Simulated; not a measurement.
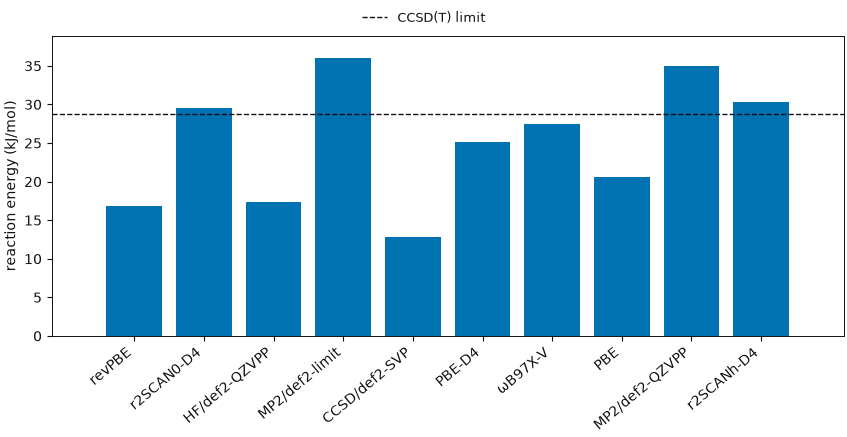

Electronic reaction energy of CH₆FNSi (N[SiH2]CF) + H₂ ([H][H]) → CH₅FSi (FC[SiH3]) + NH₃ (N) (SMILES in brackets) at several levels (functionals in def2-TZVPP unless a basis is named), isolated molecules at PBE0-D4 triple-zeta geometries, minima by their frequencies, no zero-point or thermal terms. The line is frozen-core CCSD(T) at the basis limit (MP2 extrapolated from triple and quadruple zeta, plus CCSD(T) less MP2 in a smaller set). No dispersion term is added to revPBE and PBE. The distance of CCSD/def2-SVP and MP2/def2-QZVPP to the limit includes basis error.

Question: Which level comes closest to the line (CCSD(T) limit), and which misses most?

Answer: Closest r2SCAN0-D4 (29.5 kJ/mol), against 28.8 kJ/mol; farthest CCSD/def2-SVP (12.8 kJ/mol).

Question: What do zero-point energy and temperature add?

Answer: Zero-point change 15.5 kJ/mol; at 298.15 K and 1 bar the CCSD(T) limit plus thermal terms gives an enthalpy of reaction of 41.4 and a free energy of 34.4 kJ/mol (harmonic PBE0-D4 modes, ideal gas).

Note: one conformer of each flexible molecule.
